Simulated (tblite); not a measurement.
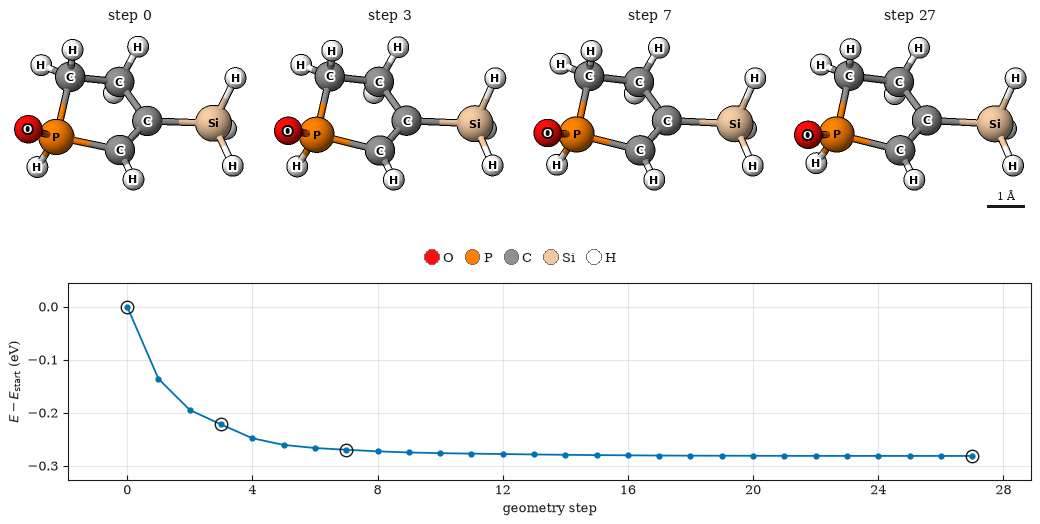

Frames of a relaxation of C₄H₉OPSi, marked on the history of the run. Style: ball-and-stick. Shown at a tilt.

Computed with tblite 0.8.0, GFN2-xTB geometry optimisation, gas phase. 

Q: What happens along the run?

A: After 27 geometry steps the energy has fallen by 0.281 eV. The atom that moves furthest after the best rigid fit is the O atom (0.15 Å). By element the largest moves are O 0.15 Å, H 0.12 Å, P 0.08 Å, C 0.05 Å, Si 0.05 Å. Near-neighbour distances that change, for instance: C–Si 1.831 → 1.887 Å, O–P 1.506 → 1.465 Å, H–Si 1.491 → 1.460 Å, C–P 1.787 → 1.803 Å. Among the angles between lasting bonds that change: O–P–C 108.2° → 118.3°, O–P–H 119.9° → 113.2°, C–P–H 109.1° → 104.9°. Cost: 0.19 s on 1 thread of Arm Neoverse V1, on a shared host. From step 0 to 3: the P atom moves most (0.06 Å), energy −0.222 eV. From step 3 to 7: O and H atoms move most (0.06 Å), energy −0.048 eV. From step 7 to 27: an H atom moves most (0.06 Å), energy −0.012 eV.

| step | E − E(0), eV |
| --- | --- |
| 0 | 0.0000 |
| 1 | -0.1362 |
| 2 | -0.1947 |
| 3 | -0.2221 |
| 4 | -0.2481 |
| 5 | -0.2606 |
| 6 | -0.2665 |
| 7 | -0.2698 |
| 8 | -0.2727 |
| 9 | -0.2749 |
| 10 | -0.2762 |
| 11 | -0.2771 |
| 12 | -0.2778 |
| 13 | -0.2786 |
| 14 | -0.2793 |
| 15 | -0.2798 |
| 16 | -0.2803 |
| 17 | -0.2806 |
| 18 | -0.2809 |
| 19 | -0.2810 |
| 20 | -0.2811 |
| 21 | -0.2812 |
| 22 | -0.2813 |
| 23 | -0.2813 |
| 24 | -0.2814 |
| 25 | -0.2814 |
| 26 | -0.2814 |
| 27 | -0.2814 |
